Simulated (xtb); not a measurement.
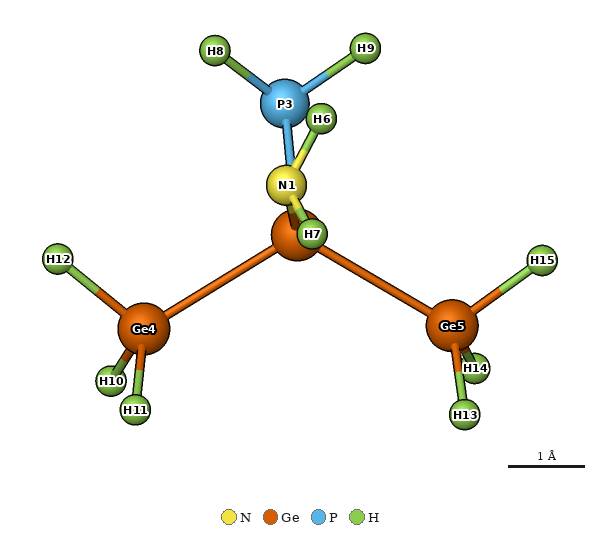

*The structure (ball-and-stick view, seen at a tilt; atoms are numbered from 1 in the order of the input). Sticks mark near contacts.*

Ge3PNH10: frequency calculation (part 1 of 2)

Ge3PNH10, SMILES [NH2][Ge]([PH2])([GeH3])[GeH3], computed with GFN1-xTB (xtb 6.7.1 later snapshot).

The geometry was optimised with GFN1-xTB.

Input (struc.xyz):
```
15
Ge3H10NP
N      1.14504500     1.04443400     1.03164800
Ge    -0.04244000    -0.13525500     0.15134600
P     -0.59523500    -1.87668700     1.54917000
Ge     1.47500000    -0.93042500    -1.50456900
Ge    -1.99037100     1.03870800    -0.59208500
H      0.93594300     1.18233800     2.00615400
H      1.20355700     1.95287500     0.59808600
H      0.66511000    -1.92886700     2.14000900
H     -1.09911200    -1.07457700     2.57148500
H      1.04550000    -2.00017700    -2.46498000
H      2.06097500     0.12677200    -2.39445100
H      2.67513200    -1.51619100    -0.81690300
H     -1.71424800     2.16830700    -1.54140200
H     -3.06056700     0.24828900    -1.28557300
H     -2.70428800     1.70045500     0.55208700
```

File xcontrol:
```
$hess
   sccacc=3
$end
```

Run as:
```bash
xtb struc.xyz --hess -I xcontrol --gfn1 -P 1 > struc.out 2> xtb.err
```

Log:
```
* xtb version 6.7.1
   ID    Z sym.   atoms
    1    7 N      1
    2   32 Ge     2, 4, 5
    3   15 P      3
    4    1 H      6-15

           -------------------------------------------------
          |                Calculation Setup                |
           -------------------------------------------------

          program call               : xtb struc.xyz --hess -I xcontrol --gfn1 -P 1
          coordinate file            : struc.xyz
          omp threads                :                     1

########################################################################
[WARNING] Please study the warnings concerning your input carefully
-1- prog_main_parseArguments: The use of '--gfn1' is discouraged, please use '--gfn 1' next time
########################################################################

           -------------------------------------------------
          |                 G F N 1 - x T B                 |
           -------------------------------------------------

      * Hamiltonian:
        H0-scaling (s, p, d)           1.850000    2.250000    2.000000
        zeta-weighting                 0.000000
      * Dispersion:
        s8                             2.400000
        a1                             0.630000
        a2                             5.000000
        s9                             0.000000
      * Repulsion:
        kExp                           1.500000
        rExp                           1.000000
      * Coulomb:
        alpha                          2.000000
        third order                    atomic
        anisotropic                    false
      * Halogen bond correction:
        rad-scale                      1.300000
        damping                        0.440000

          ...................................................
          :                      SETUP                      :
          :.................................................:
          :  # basis functions                  64          :
          :  # atomic orbitals                  60          :
          :  # shells                           34          :
          :  # electrons                        32          :
          :  # halogen bonds                     0          :
          :  max. iterations                   250          :
          :  Hamiltonian                  GFN1-xTB          :
          :  restarted?                      false          :
          :  GBSA solvation                  false          :
          :  PC potential                    false          :
          :  electronic temp.          300.0000000     K    :
          :  accuracy                    1.0000000          :
          :  -> integral cutoff          0.2500000E+02      :
          :  -> integral neglect         0.1000000E-07      :
          :  -> SCF convergence          0.1000000E-05 Eh   :
          :  -> wf. convergence          0.2000000E-04 e    :
          :  Broyden damping             0.4000000          :
          :  net charge                          0          :
          :  unpaired electrons                  0          :
          ...................................................

 iter      E             dE          RMSdq      gap      omega  full diag
   1    -16.1205565 -0.161206E+02  0.483E+00    4.74       0.0  T
   2    -16.3294755 -0.208919E+00  0.248E+00    2.85       1.0  T
   3    -16.2949461  0.345294E-01  0.197E+00    4.08       1.0  T
   4    -16.2177862  0.771599E-01  0.171E+00    3.67       1.0  T
   5    -16.3779275 -0.160141E+00  0.250E-01    3.54       1.0  T
   6    -16.3793359 -0.140843E-02  0.117E-01    3.73       1.0  T
   7    -16.3798518 -0.515855E-03  0.472E-02    3.69       1.0  T
   8    -16.3798829 -0.311209E-04  0.119E-02    3.70       2.2  T
   9    -16.3798848 -0.185883E-05  0.382E-03    3.70       6.8  T
  10    -16.3798849 -0.161321E-06  0.192E-03    3.70      13.5  T
  11    -16.3798851 -0.221342E-06  0.438E-04    3.70      59.0  T
  12    -16.3798851 -0.142281E-08  0.805E-05    3.70     320.9  T
  13    -16.3798851 -0.124135E-09  0.200E-05    3.70    1289.0  T

   *** convergence criteria satisfied after 13 iterations ***

         #    Occupation            Energy/Eh            Energy/eV
      -------------------------------------------------------------
         1        2.0000           -0.7661971             -20.8493
       ...           ...                  ...                  ...
        10        2.0000           -0.4853064             -13.2059
        11        2.0000           -0.4820821             -13.1181
        12        2.0000           -0.4808688             -13.0851
        13        2.0000           -0.4698195             -12.7844
        14        2.0000           -0.4367814             -11.8854
        15        2.0000           -0.4249079             -11.5623
        16        2.0000           -0.4127141             -11.2305 (HOMO)
        17                         -0.2768526              -7.5335 (LUMO)
        18                         -0.2616710              -7.1204
        19                         -0.2480307              -6.7493
        20                         -0.2335801              -6.3560
        21                         -0.2277365              -6.1970
       ...                                ...                  ...
        60                          1.3958320              37.9825
      -------------------------------------------------------------
                  HL-Gap            0.1358614 Eh            3.6970 eV
             Fermi-level           -0.3447834 Eh           -9.3820 eV

 SCC (total)                   0 d,  0 h,  0 min,  0.031 sec
 SCC setup                      ...        0 min,  0.000 sec (  0.440%)
 Dispersion                     ...        0 min,  0.000 sec (  0.203%)
 classical contributions        ...        0 min,  0.000 sec (  0.053%)
 integral evaluation            ...        0 min,  0.006 sec ( 20.352%)
 iterations                     ...        0 min,  0.011 sec ( 36.177%)
 molecular gradient             ...        0 min,  0.013 sec ( 41.983%)
 printout                       ...        0 min,  0.000 sec (  0.733%)

         :::::::::::::::::::::::::::::::::::::::::::::::::::::
         ::                     SUMMARY                     ::
         :::::::::::::::::::::::::::::::::::::::::::::::::::::
         :: total energy             -16.265011345445 Eh    ::
         :: gradient norm              0.000053102620 Eh/a0 ::
         :: HOMO-LUMO gap              3.696977995239 eV    ::
         ::.................................................::
         :: SCC energy               -16.379885147651 Eh    ::
         :: -> electrostatic           0.062240808862 Eh    ::
         :: repulsion energy           0.121960142276 Eh    ::
         :: dispersion energy         -0.007086340070 Eh    ::
         :: halogen bond corr.         0.000000000000 Eh    ::
         :: add. restraining           0.000000000000 Eh    ::
         :: total charge               0.000000000000 e     ::
         :::::::::::::::::::::::::::::::::::::::::::::::::::::

           -------------------------------------------------
          |                Numerical Hessian                |
           -------------------------------------------------
step length          :   0.00500
SCC accuracy         :   3.00000
Hessian scale factor :   1.00000
frozen atoms in %    :   0.00000    0
RMS gradient         :   0.00005
estimated CPU  time      0.04 min

writing file <hessian>, containing the non-mass-weighted Hessian matrix in atomic units (Eₕ/Bohr²).

 projected vibrational frequencies (cm⁻¹)
eigval :       -0.00    -0.00    -0.00    -0.00    -0.00     0.00
eigval :       27.61    39.42    53.31    66.21    70.86    85.37
eigval :      134.45   137.05   173.42   233.72   287.20   338.08
eigval :      343.56   361.67   379.13   391.63   508.21   624.35
eigval :      643.13   647.99   764.54   770.43   799.32   850.01
eigval :      862.65   863.78   867.28  1124.68  1485.02  2060.24
eigval :     2063.33  2067.51  2071.61  2076.47  2087.08  2232.67
eigval :     2260.16  3449.89  3513.10
           -------------------------------------------------
          |                Property Printout                |
           -------------------------------------------------

    * Orbital Energies and Occupations

         #    Occupation            Energy/Eh            Energy/eV
      -------------------------------------------------------------
         1        2.0000           -0.7661973             -20.8493
       ...           ...                  ...                  ...
         4        2.0000           -0.6548953             -17.8206
         5        2.0000           -0.5860951             -15.9485
         6        2.0000           -0.5508396             -14.9891
         7        2.0000           -0.5273886             -14.3510
         8        2.0000           -0.5009080             -13.6304
         9        2.0000           -0.4866580             -13.2426
        10        2.0000           -0.4853064             -13.2059
        11        2.0000           -0.4820821             -13.1181
        12        2.0000           -0.4808688             -13.0851
        13        2.0000           -0.4698196             -12.7844
        14        2.0000           -0.4367816             -11.8854
        15        2.0000           -0.4249080             -11.5623
        16        2.0000           -0.4127142             -11.2305 (HOMO)
        17                         -0.2768526              -7.5335 (LUMO)
        18                         -0.2616710              -7.1204
        19                         -0.2480308              -6.7493
        20                         -0.2335802              -6.3560
        21                         -0.2277366              -6.1970
        22                         -0.2176485              -5.9225
        23                         -0.1982441              -5.3945
        24                         -0.1920035              -5.2247
        25                         -0.1857912              -5.0556
        26                         -0.1759083              -4.7867
        27                         -0.1554264              -4.2294
       ...                                ...                  ...
        60                          1.3958319              37.9825
      -------------------------------------------------------------
                  HL-Gap            0.1358616 Eh            3.6970 eV
             Fermi-level           -0.3447834 Eh           -9.3820 eV
```

Run time: the xtb run behind this (15 atoms in its input) needed 2.2 s (wall time) on one thread of Arm Neoverse N1. The host was shared with other jobs.
